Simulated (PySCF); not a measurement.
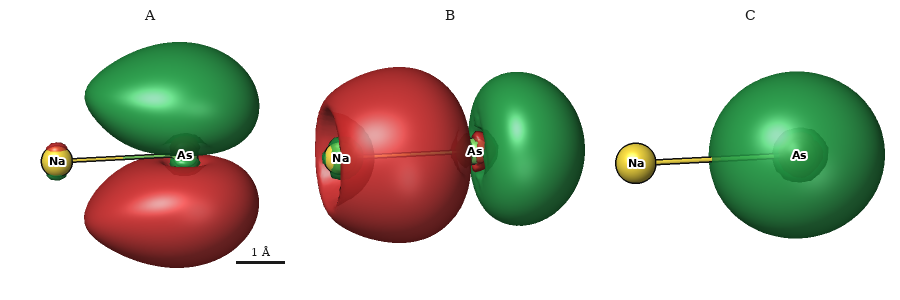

*NaAs (triplet). Three frontier β-spin orbitals, each drawn at the value that holds 80 % of its norm (green and red are the two phases), in no order; of a degenerate pair one member is drawn.*

These are results of PySCF, PBE0/pcseg-1, non-relativistic, at a bond length of 2.758 Å, not measurements.

Label each orbital by symmetry, say whether it is occupied, and order them by energy.

Orbital C: σ, occupied in this spin, −12.23 eV; almost wholly on As.
Orbital B: σ, occupied in this spin, −4.30 eV; mainly on As (70 %).
Orbital A: π, empty in this spin, −1.46 eV; mainly on As (90 %).
